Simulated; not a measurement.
# Li2MgZrO4: one candidate structure, part 2 of 4

Aim: relax Li2MgZrO4 from this start, YBi2ClO4 type (P4/mmm, No. 123), and see where it ends.

DFT PBE, scalar-relativistic, plane waves, PAW. The steps go on from the part before.

### Step 3. A loose first relaxation

input.yaml reads:

```yaml
crystal:
  lattice:
    - [3.2454988926, 0.0, 0.0]
    - [0.0, 3.2454988926, 0.0]
    - [0.0, 0.0, 7.4912991092]
  atoms:
    - { symbol: Li, position: [0.5, 0.5, 0.7193] }
    - { symbol: Li, position: [0.5, 0.5, 0.2807] }
    - { symbol: Mg, position: [0.0, 0.0, 0.0] }
    - { symbol: Zr, position: [0.0, 0.0, 0.5] }
    - { symbol: O, position: [0.5, 0.0, 0.846] }
    - { symbol: O, position: [0.0, 0.5, 0.846] }
    - { symbol: O, position: [0.5, 0.0, 0.154] }
    - { symbol: O, position: [0.0, 0.5, 0.154] }
basis:
  ecutwfc: 420
kpoints:
  mp_grid: { grid: [6, 6, 2] }
hamiltonian:
  xc: pbe
scf:
  occupations: { method: gaussian, width: 0.1 }
  lower_state_search: "off"
output:
  forces: true
  stress: true
  eigenvalues: true
relax:
  adjacent_minimum: "off"
  f_tol: 0.04
  max_steps: 70
  cell: { stress_tol: 0.4 }
```

Command:

```
dft run input.yaml --threads 1 --pin off --max-ram 2560MiB --backend cpu --events-out ev --progress --plain --runs-dir out
```

What it wrote:

```text
Warning: RAYON_NUM_THREADS=1 ignored (pool sized by the plan → 1); use --threads N
Engine: dft, aarch64-unknown-linux-gnu
Pseudopotentials: kind: paw
Pseudopotential: Li, paw, valence charge 3, recommended cutoff 420 eV (normal), Li.paw
Pseudopotential: Mg, paw, valence charge 10, recommended cutoff 420 eV (normal), Mg.paw
Pseudopotential: Zr, paw, valence charge 12, recommended cutoff 420 eV (normal), Zr.paw
Pseudopotential: O, paw, valence charge 6, recommended cutoff 420 eV (normal), O.paw
Functional definition: PBE
  parameter kappa = 0.804
  parameter beta = 0.06672455060314922
  exchange = pbe_x(kappa = kappa, mu = beta*pi^2/3)
  correlation = pbe_c(beta = beta)
Crystal: 8 atoms, lattice volume = 78.908 Å³
Basis set: ecut = 420 eV, 1577 PW (Γ), exchange–correlation on 48×48×108 points (8 copies of the dense FFT grid, shifted against one another)
Bands: 34, of which v1, the nominal top of the filled ones, is band 26 counted from 1 (25 counted from 0)
Symmetry: 16 space group operations
Space group: P4/mmm (ITA 123), of the structure as read, at distance tolerance 4.3e-5 Å
k-points: 20 of 72
Non-local potential: Li, projectors of the file, l = 0: 3, l = 1: 2, l = 2: 1
Non-local potential: Mg, projectors of the file, l = 0: 3, l = 1: 2, l = 2: 1
Non-local potential: Zr, projectors of the file, l = 0: 3, l = 1: 2, l = 2: 2, l = 3: 2
Non-local potential: O, projectors of the file, l = 0: 2, l = 1: 2, l = 2: 1
PAW form: soft (Blöchl's): semilocal exchange-correlation on the pseudo side does not see the compensation charge
PAW one-centre angular grid: Li, 110 points (default); XC on 64 Gauss nodes
PAW one-centre angular grid: Mg, 110 points (default); XC on 64 Gauss nodes
PAW one-centre angular grid: Zr, 590 points (default); XC on 64 Gauss nodes
PAW one-centre angular grid: O, 110 points (default); XC on 64 Gauss nodes
Initial density: superposition of atomic densities (neutral atoms: chi_scale 0, normalization atom), corrected by the library's trained network
Initial wavefunctions: pseudopotential atomic-orbital guess
Functional: x = pbe(κ = 0.804, μ = 0.2195149727645171), c = pbe(β = 0.06672455060314922)
SCF iter   1: F=—  HF=-8782.157129 eV  |F-HF|=—  |Δ(HF+E_count)|=         —  Δρ=2.59e-2  dr2=2.01e0  ethr=1.77e-3  ⟨swp⟩=6.4  Hψ=2962  notcnv=0
preconditioner: auto → Resta (q_TF=auto, 2.545 Å⁻¹)  ε∞=7.1  [insulator: Δε(μ)=0.110 eV  Ē_g=9.563 eV  σ=0.100 eV  W_gap=0.56  n_scr=18 (ndim 8)  ℏωp=23.6 eV  f_vac=0.001  D(μ)=2.90/eV (n_scr^D=26)  ε∞_Penn≈7.1]
SCF iter   2: F=—  HF=-8782.037593 eV  |F-HF|=—  |Δ(HF+E_count)|=   1.20e-1  Δρ=1.23e-2  dr2=4.78e-1  ethr=1.77e-3  ⟨swp⟩=1.0  Hψ=840  notcnv=0
SCF iter   3: F=—  HF=-8782.009674 eV  |F-HF|=—  |Δ(HF+E_count)|=   2.79e-2  Δρ=5.80e-3  dr2=8.62e-2  ethr=9.19e-4  ⟨swp⟩=2.0  Hψ=678  notcnv=0  defer=9
SCF iter   4: F=—  HF=-8782.007851 eV  |F-HF|=—  |Δ(HF+E_count)|=   1.82e-3  Δρ=2.83e-3  dr2=2.68e-2  ethr=1.66e-4  ⟨swp⟩=1.1  Hψ=821  notcnv=0  defer=27
SCF iter   5: F=—  HF=-8782.006849 eV  |F-HF|=—  |Δ(HF+E_count)|=   1.00e-3  Δρ=1.50e-3  dr2=7.54e-3  ethr=5.15e-5  ⟨swp⟩=1.1  Hψ=655  notcnv=0  defer=29
SCF iter   6: F=—  HF=-8782.006485 eV  |F-HF|=—  |Δ(HF+E_count)|=   3.65e-4  Δρ=1.61e-4  dr2=1.19e-5  ethr=1.45e-5  ⟨swp⟩=1.1  Hψ=647  notcnv=0  defer=29
SCF iter   7: F=—  HF=-8782.006353 eV  |F-HF|=—  |Δ(HF+E_count)|=   1.31e-4  Δρ=7.92e-5  dr2=1.29e-5  ethr=2.29e-8  ⟨swp⟩=2.0  Hψ=1109  notcnv=0  defer=29
SCF iter   8: F=—  HF=-8782.006353 eV  |F-HF|=—  |Δ(HF+E_count)|=   5.94e-7  Δρ=2.76e-5  dr2=2.21e-6  ethr=2.29e-8  ⟨swp⟩=1.0  Hψ=643  notcnv=0  defer=29
SCF iter   9: F=—  HF=-8782.006353 eV  |F-HF|=—  |Δ(HF+E_count)|=   9.96e-8  Δρ=8.27e-6  dr2=1.70e-7  ethr=4.26e-9  ⟨swp⟩=1.0  Hψ=643  notcnv=0  defer=29
SCF iter  10: F=-8782.006353 eV  HF=-8782.006353 eV  |F-HF|=1.02e-8  |Δ(HF+E_count)|=   8.75e-9  Δρ=2.11e-6  dr2=1.16e-8  ethr=1.92e-10  ⟨swp⟩=7.7  Hψ=2271  notcnv=0
SCF 1 converged in 10 iterations: F = -8782.006353 eV  dr2 = 1.16e-8
relax step   1: F+E_penalty+E_count = -8782.00635274 eV  Δ(F+E_penalty+E_count) = +0.000e0 eV  max|allowed force component| = 3.472e0 eV/Å  Δτ_max = 0.0000 Å  P = +15.523 GPa  Ω = 78.908 Å³  (10 SCF iters, dr2 threshold 1.00e-7 eV, accepted)
Crystal: 8 atoms, lattice volume = 79.896 Å³
Basis set: ecut = 420 eV, 1583 PW (Γ), exchange–correlation on 48×48×108 points (8 copies of the dense FFT grid, shifted against one another)
Initial density: handed on by an earlier stage of this run
Initial wavefunctions: those handed on with the density
SCF iter   1: F=—  HF=-8784.954653 eV  |F-HF|=—  |Δ(HF+E_count)|=         —  Δρ=5.90e-2  dr2=1.06e1  ethr=3.10e-3  ⟨swp⟩=5.2  Hψ=2369  notcnv=0
preconditioner: auto → Kerker (q_TF=auto, 2.540 Å⁻¹)  [metal: Δε(μ)=0.035 eV  Ē_g=10.147 eV  σ=0.100 eV  W_gap=0.19  n_scr=16 (ndim 8)  ℏωp=23.5 eV  f_vac=0.007  D(μ)=3.90/eV (n_scr^D=38)]
SCF iter   2: F=—  HF=-8784.374732 eV  |F-HF|=—  |Δ(HF+E_count)|=   5.80e-1  Δρ=2.45e-2  dr2=2.59e0  ethr=3.10e-3  ⟨swp⟩=2.0  Hψ=930  notcnv=0  defer=27
SCF iter   3: F=—  HF=-8784.221133 eV  |F-HF|=—  |Δ(HF+E_count)|=   1.54e-1  Δρ=8.29e-3  dr2=4.55e-2  ethr=3.10e-3  ⟨swp⟩=2.0  Hψ=739  notcnv=0  defer=26
SCF iter   4: F=—  HF=-8784.215361 eV  |F-HF|=—  |Δ(HF+E_count)|=   5.77e-3  Δρ=1.88e-3  dr2=8.90e-3  ethr=8.76e-5  ⟨swp⟩=1.1  Hψ=851  notcnv=0  defer=32
SCF iter   5: F=—  HF=-8784.214607 eV  |F-HF|=—  |Δ(HF+E_count)|=   7.54e-4  Δρ=7.97e-4  dr2=3.63e-3  ethr=1.71e-5  ⟨swp⟩=2.5  Hψ=943  notcnv=0  defer=32
SCF iter   6: F=—  HF=-8784.214426 eV  |F-HF|=—  |Δ(HF+E_count)|=   1.81e-4  Δρ=3.02e-4  dr2=2.14e-4  ethr=6.98e-6  ⟨swp⟩=1.4  Hψ=664  notcnv=0  defer=32
SCF iter   7: F=—  HF=-8784.214193 eV  |F-HF|=—  |Δ(HF+E_count)|=   2.33e-4  Δρ=1.22e-4  dr2=2.46e-5  ethr=4.11e-7  ⟨swp⟩=2.0  Hψ=920  notcnv=0  defer=32
SCF iter   8: F=—  HF=-8784.214192 eV  |F-HF|=—  |Δ(HF+E_count)|=   6.19e-7  Δρ=5.36e-5  dr2=6.94e-6  ethr=4.73e-8  ⟨swp⟩=2.2  Hψ=915  notcnv=0  defer=32
SCF iter   9: F=-8784.214191 eV  HF=-8784.214192 eV  |F-HF|=1.86e-7  |Δ(HF+E_count)|=   5.37e-7  Δρ=1.25e-5  dr2=2.39e-7  ethr=1.54e-9  ⟨swp⟩=8.2  Hψ=2795  notcnv=0
SCF 2 converged in 9 iterations: F = -8784.214191 eV  dr2 = 2.39e-7
relax step   2: F+E_penalty+E_count = -8784.21419144 eV  Δ(F+E_penalty+E_count) = -2.208e0 eV  max|allowed force component| = 3.049e0 eV/Å  Δτ_max = 0.0973 Å  P = +6.767 GPa  Ω = 79.896 Å³  energy of the carried Pulay correction = -3.716e-3 eV  (9 SCF iters, dr2 threshold 8.00e-7 eV, accepted)
Crystal: 8 atoms, lattice volume = 79.613 Å³
Basis set: ecut = 420 eV, 1547 PW (Γ), exchange–correlation on 48×48×108 points (8 copies of the dense FFT grid, shifted against one another)
SCF iter   1: F=—  HF=-8787.519755 eV  |F-HF|=—  |Δ(HF+E_count)|=         —  Δρ=7.24e-2  dr2=1.26e1  ethr=3.10e-3  ⟨swp⟩=5.5  Hψ=2420  notcnv=0  defer=7
preconditioner: auto → Kerker (q_TF=auto, 2.541 Å⁻¹)  [metal: Δε(μ)=0.020 eV  Ē_g=10.583 eV  σ=0.100 eV  W_gap=0.12  n_scr=16 (ndim 8)  ℏωp=23.5 eV  f_vac=0.009  D(μ)=5.15/eV (n_scr^D=54)]
SCF iter   2: F=—  HF=-8786.803486 eV  |F-HF|=—  |Δ(HF+E_count)|=   7.16e-1  Δρ=2.70e-2  dr2=2.50e0  ethr=3.10e-3  ⟨swp⟩=2.0  Hψ=951  notcnv=0  defer=23
SCF iter   3: F=—  HF=-8786.593071 eV  |F-HF|=—  |Δ(HF+E_count)|=   2.10e-1  Δρ=5.65e-3  dr2=1.45e-1  ethr=3.10e-3  ⟨swp⟩=2.0  Hψ=741  notcnv=0  defer=23
SCF iter   4: F=—  HF=-8786.579009 eV  |F-HF|=—  |Δ(HF+E_count)|=   1.41e-2  Δρ=2.07e-3  dr2=4.13e-3  ethr=2.79e-4  ⟨swp⟩=1.0  Hψ=784  notcnv=0  defer=31
SCF iter   5: F=—  HF=-8786.578797 eV  |F-HF|=—  |Δ(HF+E_count)|=   2.12e-4  Δρ=6.10e-4  dr2=7.04e-4  ethr=7.95e-6  ⟨swp⟩=2.1  Hψ=998  notcnv=0  defer=31
SCF iter   6: F=—  HF=-8786.578735 eV  |F-HF|=—  |Δ(HF+E_count)|=   6.24e-5  Δρ=2.13e-4  dr2=7.85e-5  ethr=1.35e-6  ⟨swp⟩=2.0  Hψ=975  notcnv=0  defer=31
SCF iter   7: F=—  HF=-8786.578764 eV  |F-HF|=—  |Δ(HF+E_count)|=   2.92e-5  Δρ=6.80e-5  dr2=6.16e-6  ethr=1.51e-7  ⟨swp⟩=2.0  Hψ=1124  notcnv=0  defer=31
SCF iter   8: F=—  HF=-8786.578767 eV  |F-HF|=—  |Δ(HF+E_count)|=   3.06e-6  Δρ=2.51e-5  dr2=8.08e-7  ethr=1.54e-9  ⟨swp⟩=10.7  Hψ=3302  notcnv=0
SCF iter   9: F=-8786.578767 eV  HF=-8786.578767 eV  |F-HF|=1.44e-8  |Δ(HF+E_count)|=   1.74e-7  Δρ=6.62e-6  dr2=5.55e-8  ethr=1.54e-9  ⟨swp⟩=4.8  Hψ=2286  notcnv=0
SCF 3 converged in 9 iterations: F = -8786.578767 eV  dr2 = 5.55e-8
relax step   3: F+E_penalty+E_count = -8786.57876703 eV  Δ(F+E_penalty+E_count) = -2.365e0 eV  max|allowed force component| = 2.949e0 eV/Å  Δτ_max = 0.1236 Å  P = +1.122 GPa  Ω = 79.613 Å³  energy of the carried Pulay correction = -2.657e-3 eV  (9 SCF iters, dr2 threshold 8.00e-7 eV, accepted)
[... from here on, the SCF cycles and remarks between the steps are left out ...]
relax step   4: F+E_penalty+E_count = -8788.73898245 eV  Δ(F+E_penalty+E_count) = -2.160e0 eV  max|allowed force component| = 3.280e0 eV/Å  Δτ_max = 0.1017 Å  P = -0.786 GPa  Ω = 78.144 Å³  energy of the carried Pulay correction = +2.903e-3 eV  (10 SCF iters, dr2 threshold 8.00e-7 eV, accepted)
relax step   5: F+E_penalty+E_count = -8791.01529187 eV  Δ(F+E_penalty+E_count) = -2.276e0 eV  max|allowed force component| = 3.568e0 eV/Å  Δτ_max = 0.1007 Å  P = -0.083 GPa  Ω = 75.782 Å³  energy of the carried Pulay correction = +1.207e-2 eV  (8 SCF iters, dr2 threshold 8.00e-7 eV, accepted)
relax step   6: F+E_penalty+E_count = -8793.56212857 eV  Δ(F+E_penalty+E_count) = -2.547e0 eV  max|allowed force component| = 2.991e0 eV/Å  Δτ_max = 0.1479 Å  P = +2.952 GPa  Ω = 73.174 Å³  energy of the carried Pulay correction = +2.252e-2 eV  (8 SCF iters, dr2 threshold 8.00e-7 eV, accepted)
relax step   7: F+E_penalty+E_count = -8794.81181054 eV  Δ(F+E_penalty+E_count) = -1.250e0 eV  max|allowed force component| = 8.350e-1 eV/Å  Δτ_max = 0.2000 Å  P = +5.285 GPa  Ω = 73.229 Å³  energy of the carried Pulay correction = +2.230e-2 eV  (7 SCF iters, dr2 threshold 8.00e-7 eV, accepted)
relax step   8: F+E_penalty+E_count = -8794.84891751 eV  Δ(F+E_penalty+E_count) = -3.711e-2 eV  max|allowed force component| = 6.880e-1 eV/Å  Δτ_max = 0.0290 Å  P = -1.263 GPa  Ω = 75.598 Å³  energy of the carried Pulay correction = +1.279e-2 eV  (6 SCF iters, dr2 threshold 8.00e-7 eV, accepted)
relax step   9: F+E_penalty+E_count = -8795.01472088 eV  Δ(F+E_penalty+E_count) = -1.658e-1 eV  max|allowed force component| = 1.234e-1 eV/Å  Δτ_max = 0.1805 Å  P = -0.216 GPa  Ω = 76.025 Å³  energy of the carried Pulay correction = +1.111e-2 eV  (7 SCF iters, dr2 threshold 8.00e-7 eV, accepted)
relax step  10: F+E_penalty+E_count = -8795.02018628 eV  Δ(F+E_penalty+E_count) = -5.465e-3 eV  max|allowed force component| = 3.157e-3 eV/Å  Δτ_max = 0.0144 Å  P = -0.053 GPa  Ω = 75.698 Å³  energy of the carried Pulay correction = +1.240e-2 eV  (4 SCF iters, dr2 threshold 8.00e-7 eV, accepted)
relax step  11: F+E_penalty+E_count = -8795.22416852 eV  Δ(F+E_penalty+E_count) = -2.040e-1 eV  max|allowed force component| = 3.525e-3 eV/Å  Δτ_max = 0.0000 Å  P = +3.021 GPa  Ω = 75.698 Å³  stress off target by 4.65e0 GPa  SCF on the basis re-selected at this cell (its energy is not comparable with the rows above)  (6 SCF iters)
relax step  12: F+E_penalty+E_count = -8795.23813468 eV  Δ(F+E_penalty+E_count) = -1.397e-2 eV  max|allowed force component| = 5.307e-3 eV/Å  Δτ_max = 0.0096 Å  P = +0.368 GPa  Ω = 76.857 Å³  energy of the carried Pulay correction = -4.694e-3 eV  (5 SCF iters, dr2 threshold 8.00e-7 eV, accepted)
relax step  13: F+E_penalty+E_count = -8795.23782787 eV  Δ(F+E_penalty+E_count) = +3.068e-4 eV  max|allowed force component| = 2.960e-4 eV/Å  Δτ_max = 0.0009 Å  P = +0.014 GPa  Ω = 77.018 Å³  energy of the carried Pulay correction = -5.347e-3 eV  (4 SCF iters, dr2 threshold 8.00e-7 eV, accepted)
iter 1 solved again at ethr=1.70e-8 eV; its pass at ethr=3.10e-3 eV (dr2=8.82e-6 eV) is discarded
SCF iter   1: F=—  HF=-8795.244224 eV  |F-HF|=—  |Δ(HF+E_count)|=         —  Δρ=2.38e-4  dr2=4.37e-6  ethr=1.70e-8  ⟨swp⟩=3.1  Hψ=4800  notcnv=0
preconditioner: auto → Resta (q_TF=auto, 2.555 Å⁻¹)  ε∞=5.1  [insulator: Δε(μ)=1.726 eV  Ē_g=11.814 eV  σ=0.100 eV  W_gap=1.00  n_scr=20 (ndim 8)  ℏωp=23.9 eV  f_vac=0.020  D(μ)=0.00/eV (n_scr^D=0)  ε∞_Penn≈5.1]
SCF iter   2: F=—  HF=-8795.243748 eV  |F-HF|=—  |Δ(HF+E_count)|=   4.76e-4  Δρ=1.17e-4  dr2=1.49e-6  ethr=8.40e-9  ⟨swp⟩=2.0  Hψ=1160  notcnv=0
SCF iter   3: F=—  HF=-8795.243795 eV  |F-HF|=—  |Δ(HF+E_count)|=   4.66e-5  Δρ=5.22e-5  dr2=2.36e-7  ethr=2.87e-9  ⟨swp⟩=2.2  Hψ=868  notcnv=0
SCF iter   4: F=—  HF=-8795.243805 eV  |F-HF|=—  |Δ(HF+E_count)|=   1.07e-5  Δρ=3.25e-6  dr2=1.07e-8  ethr=4.55e-10  ⟨swp⟩=2.0  Hψ=999  notcnv=0
SCF iter   5: F=-8795.243805 eV  HF=-8795.243805 eV  |F-HF|=2.19e-9  |Δ(HF+E_count)|=   1.01e-8  Δρ=1.28e-6  dr2=2.16e-9  ethr=9.85e-12  ⟨swp⟩=4.2  Hψ=2137  notcnv=0
SCF 14 converged in 5 iterations: F = -8795.243805 eV  dr2 = 2.16e-9
relax step  14: F+E_penalty+E_count = -8795.24380527 eV  Δ(F+E_penalty+E_count) = -5.977e-3 eV  max|allowed force component| = 5.764e-4 eV/Å  Δτ_max = 0.0000 Å  P = +0.148 GPa  Ω = 77.018 Å³  stress off target by 1.77e-1 GPa  SCF on the basis re-selected at this cell (its energy is not comparable with the rows above)  (5 SCF iters)
basis re-selected at this cell: Δ(F+E_penalty+E_count) = -5.977e-3 eV, ΔP = +0.134 GPa vs the last step (what re-selecting the basis moved, of the pressure what is left beyond the Pulay correction that the steps carried, after the strain that the cell walked since its last selection, with what the two solves' SCF thresholds leave and, on support functions, any second-order correction that the steps lacked; it is no measure of the basis error at this ecutwfc). This SCF's stress stands 1.77e-1 GPa from its target on what of the cell is left free (relax.cell.stress_tol is 4.00e-1 GPa) and its largest allowed force component is 5.76e-4 eV/Å (relax.f_tol is 4.00e-2 eV/Å): within both
SCF converged after 5 iterations
Free energy (F): -8795.243805 eV
Harris-Foulkes:  -8795.243805 eV  (|F-HF|=2.19e-9)
Internal energy: -8795.243805 eV  (E = F + TS)
E sigma→0 (E₀):  -8795.243805 eV
Fermi energy:    10.087584 eV
--- Per-component energies (eV) ---
  E_band       = -562.543064
  E_kinetic    = 1163.376048
  E_local      = -3470.264516  (includes V_loc(G=0)·N_el)
  E_nonlocal   = 296.870402
  E_hartree    = 1182.155591
  E_xc         = -513.705566
  E_vxc        = -641.174092  (∫ρ·V_xc dr)
  E_paw        = -3919.922338  (= ΣΔE_a)
  E_vpaw       = -275.673221  (= ΣTr[D̂ρ^β])
  E_aug_tail   = 0.009774  (compensation charges beyond the density's cutoff)
  E_ewald      = -3533.763199
  E_smearing   = -0.000000  (= −TS)
  E_closure    = 0.000000  (closes the sum)
  Σ components = -8795.243805   (vs F -8795.243805, Δ=0.00e0)
--- Forces (eV/Å), atoms counted from 1 ---
  atom   1  Li     0.00000000     0.00000000     0.00007872
  atom   2  Li     0.00000000     0.00000000    -0.00007872
  atom   3  Mg     0.00000000     0.00000000     0.00000000
  atom   4  Zr     0.00000000     0.00000000     0.00000000
  atom   5  O      0.00000000     0.00000000     0.00057645
  atom   6  O      0.00000000     0.00000000     0.00057645
  atom   7  O      0.00000000     0.00000000    -0.00057645
  atom   8  O      0.00000000     0.00000000    -0.00057645
  max |Σ_I F_I| component: 8.67e-19 eV/Å
--- Stress (GPa, compression-positive) ---
        0.176766       0.000000       0.000000
        0.000000       0.176766       0.000000
        0.000000       0.000000       0.090536
  P = ⅓ Tr σ = 0.1480 GPa (1.480 kbar)
--- Band table (eV; the first three rows and the last of 20) ---
  k-point 0: bands = ["-66.1576", "-39.8175", "-34.0091", "-33.9929", "-32.9434", "-32.8958", "-32.8958", "-18.0306", "-17.6996", "-17.6996", "-8.7872", "-7.6886", "-7.3293", "-6.6891", "3.1970", "4.2048", "4.2048", "5.0084", "5.0084", "5.2948", "7.4942", "8.0990", "8.0990", "8.2296", "8.2296", "8.6063", "10.9503", "12.1470", "12.6146", "15.2117", "15.8140", "15.8140", "16.7182", "17.8583"]
  k-point 1: bands = ["-66.1576", "-39.8177", "-34.0048", "-33.9972", "-32.9425", "-32.8958", "-32.8958", "-18.0374", "-17.6997", "-17.6997", "-8.5698", "-7.9489", "-7.2143", "-6.8270", "4.0247", "4.0247", "4.5838", "5.1901", "5.2693", "5.2693", "5.9279", "7.6539", "7.9865", "7.9865", "8.3102", "8.3102", "11.5063", "12.1546", "14.3555", "15.3348", "15.3348", "15.6390", "15.6969", "17.3476"]
  k-point 2: bands = ["-66.1576", "-39.8148", "-34.0087", "-33.9921", "-32.9434", "-32.8965", "-32.8957", "-18.0141", "-17.7703", "-17.6963", "-8.6566", "-7.6898", "-7.3684", "-6.8435", "3.4250", "4.3657", "4.6085", "4.7816", "5.1189", "5.6127", "7.5128", "7.7270", "7.8194", "7.8387", "8.1429", "8.4801", "11.2154", "12.3299", "13.1290", "14.9026", "15.2084", "15.8145", "16.2553", "18.6666"]
  k-point 19: bands = ["-66.1574", "-39.7962", "-33.9990", "-33.9920", "-32.9418", "-32.8990", "-32.8990", "-17.9602", "-17.9602", "-17.8969", "-7.8749", "-7.8749", "-7.4560", "-7.4560", "3.5804", "4.3667", "4.4029", "5.4978", "6.3071", "6.3071", "6.7293", "6.7293", "7.4732", "8.5626", "9.0444", "9.1578", "12.0877", "12.3425", "13.8535", "13.8535", "14.6664", "15.1877", "15.9600", "18.7638"]
--- Relaxed structure (12 steps of the walk, 12 accepted, 2 SCFs on fresh bases) ---
  F+E_penalty+E_count = -8795.24380527 eV   max|allowed force component| = 5.764e-4 eV/Å   (the final SCF, on the basis selected at the relaxed cell)
  cell:  # Å, volume = 77.0184 Å³
    - [3.6785817600421926, -2.477407888874877e-33, 0.0]
    - [-2.477407888874877e-33, 3.6785817600421926, 0.0]
    - [0.0, 0.0, 5.691588598223811]
  atoms:
    - { symbol: Li, position: [0.5000000000000001, 0.5000000000000001, 0.7613238131094477] }
    - { symbol: Li, position: [0.5000000000000001, 0.5000000000000001, 0.23867618689055217] }
    - { symbol: Mg, position: [2.654108147450317e-34, -2.5621928244902325e-35, -1.2663716761219086e-19] }
    - { symbol: Zr, position: [7.921831355534135e-34, 7.822943832920887e-35, 0.5] }
    - { symbol: O, position: [0.5000000000000001, 5.506000394931874e-35, 0.7348200206205475] }
    - { symbol: O, position: [-2.7237214863250223e-34, 0.5000000000000001, 0.7348200206205475] }
    - { symbol: O, position: [0.5000000000000001, 9.612127976384372e-36, 0.2651799793794524] }
    - { symbol: O, position: [-4.086433381133503e-34, 0.5000000000000001, 0.2651799793794524] }
```

It took 93 s on 1 thread of Arm Neoverse N1, shared host; peak memory 0.38 GiB.

Relaxation path:

```
step  E - E(step 1) (eV/cell)  largest force component (eV/Å)  pressure (GPa)  volume (Å³)
   1                   0.0000                          3.4724           15.52        78.91
   2                  -2.2078                          3.0488            6.77        79.90
   3                  -4.5724                          2.9488            1.12        79.61
   4                  -6.7326                          3.2800           -0.79        78.14
   5                  -9.0089                          3.5683           -0.08        75.78
   6                 -11.5558                          2.9910            2.95        73.17
   7                 -12.8055                          0.8350            5.29        73.23
   8                 -12.8426                          0.6880           -1.26        75.60
   9                 -13.0084                          0.1234           -0.22        76.03
  10                 -13.0138                          0.0032           -0.05        75.70
  11                 -13.2178                          0.0035            3.02        75.70
  12                 -13.2318                          0.0053            0.37        76.86
  13                 -13.2315                          0.0003            0.01        77.02
  14                 -13.2375                          0.0006            0.15        77.02
```

Step 1 is the start. Steps 11, 14 each repeat the geometry before them on a plane-wave basis chosen anew, so the energy can jump there without any move.

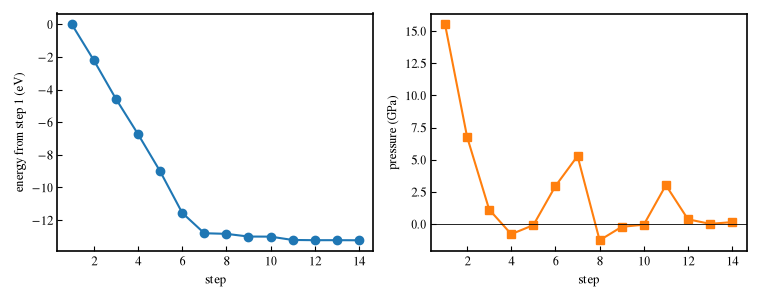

Energy and pressure along the relaxation.

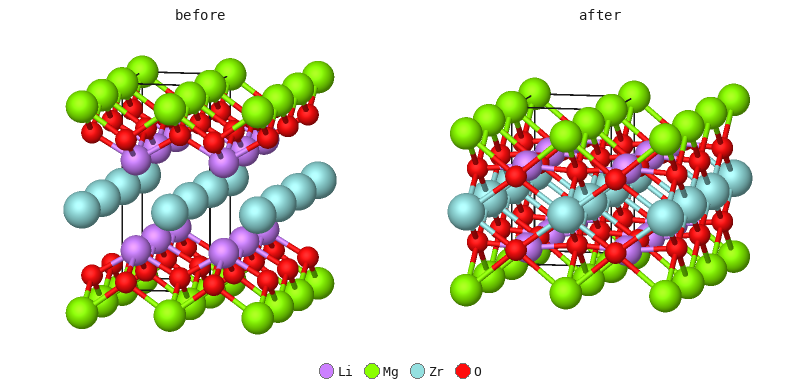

Before and after, at one scale.

|  | before | after | change |
| --- | --- | --- | --- |
| a (Å) | 3.245 | 3.679 | +13.3 % |
| b (Å) | 3.245 | 3.679 | +13.3 % |
| c (Å) | 7.491 | 5.692 | -24.0 % |
| volume (Å³/atom) | 9.86 | 9.63 | -2.4 % |
| shortest distance (Å) | 1.880 | 1.845 | -1.8 % |
| space group (0.01 Å) | P4/mmm | P4/mmm | same |

The run keeps the 16 symmetry operations of the start, so it could not have lowered the symmetry.

(Part 2 of 4 ends here.)
